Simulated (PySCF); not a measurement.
**C$_{11}$H$_{14}$O$_{2}$: density, localisation and related maps**

Input

```
{"job": {"xc": "mPW1PW91", "basis": "6-31G*", "kind": "nmr", "pop": true}, "charge": 0, "multiplicity": 1}
C     -2.758488    -0.865507     1.279028
C     -2.095111    -0.071450     0.152691
C     -2.396546    -0.709960    -1.202769
C     -2.547608     1.387938     0.187362
O     -0.679494    -0.163591     0.445319
C      0.230945     0.417454    -0.333834
O     -0.005711     1.060987    -1.329558
C      1.611677     0.181399     0.170140
C      2.674836     0.730357    -0.542084
C      3.972987     0.536904    -0.110247
C      4.217557    -0.205306     1.034291
C      3.162371    -0.753619     1.746330
C      1.861324    -0.563371     1.319319
H     -2.510651    -0.425505     2.241566
H     -3.837071    -0.859091     1.153565
H     -2.406150    -1.893725     1.268067
H     -2.023384    -1.731922    -1.225505
H     -1.921556    -0.145111    -2.000104
H     -3.469983    -0.722059    -1.369781
H     -2.071792     1.949955    -0.611457
H     -2.281506     1.839094     1.141180
H     -3.625444     1.438831     0.061084
H      2.458679     1.304783    -1.430287
H      4.795858     0.963657    -0.664305
H      5.232286    -0.356816     1.372396
H      3.356994    -1.331139     2.638166
H      1.035083    -0.986763     1.868651
```

Run with:

```sh
OMP_NUM_THREADS=1 python ens_run.py task.json out
```

Geometry: GFN2-xTB.

Theory: mPW1PW91/6-31G*, SCF density, gas phase, non-relativistic in PySCF.

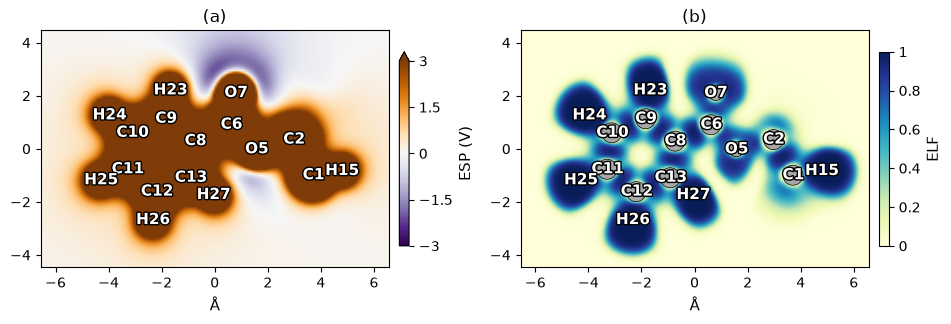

Figure 1. (a) molecular electrostatic potential; (b) ELF on the plane of atoms C12, C13 and H27. Grey discs cover the atomic cores in the ELF map.

What does the map show?

- The plane passes through C, O and H nuclei.
- C–O (1.21 Å): the ELF peaks at about 0.85 between the atoms: a multiple bond.
- C–C (1.38 Å): the ELF peaks at about 0.95 between the atoms, as expected for a covalent bond.
- C–H (1.08 Å): the ELF climbs to about 1 towards the hydrogen, as it does in any bond to H (an ordinary covalent bond to hydrogen).
- C–O (1.33 Å): the ELF peaks at about 0.90 between the atoms: a shared but strongly polarised pair.
- C–C (1.49 Å): the ELF peaks at about 0.95 between the atoms; a shared electron pair.
- The ELF also peaks beside O5 and O7, away from the bonds: lone-pair regions.
- In this plane, outside the dense part of the molecule, the potential is most negative (−2.0 V) near O7.

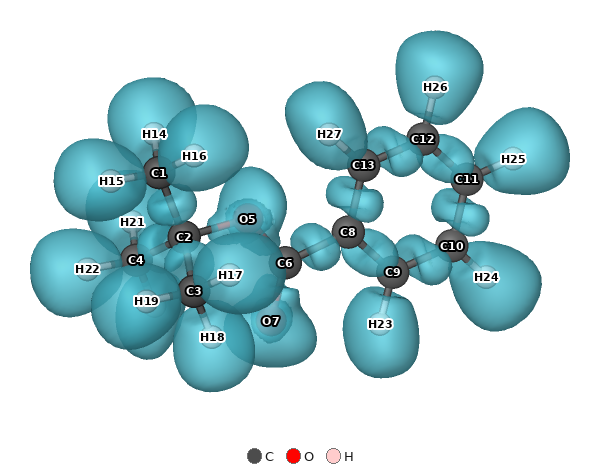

Figure 2. Isosurface of the ELF at 0.75 (cyan), seen at a tilt. Only the valence region is drawn (cores and ρ < 0.01 e/Å³ removed).

Identify the bonds, lone pairs and shells in this picture.

The ELF exceeds this value in ten regions between bonded C–C atoms (shared pairs), 14 regions around hydrogen nuclei and two regions on O in which the atom's valence shell and bonds are merged.

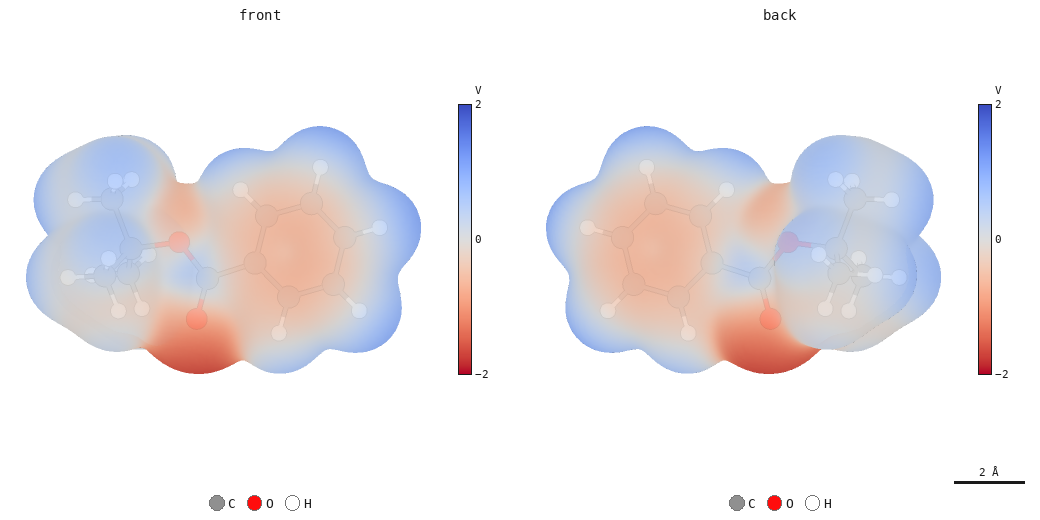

Figure 3. The molecular electrostatic potential painted on the density surface at 0.002 e/bohr³, seen from the front and from behind; the colour scale runs from red (negative) to blue (positive).

Describe the electrostatic potential map.

The most negative region (about −1.6 V) lies over O7, the most positive (about +0.9 V) over H24, H25 and H26. O7 is a likely acceptor of a hydrogen bond.

The mPW1PW91/6-31G* NMR shielding run behind this (27 atoms in its input) took 67 s of wall time on one thread of Arm Neoverse V1, with a peak memory of 1.1 GiB. The host was shared with other jobs, which can slow a run.
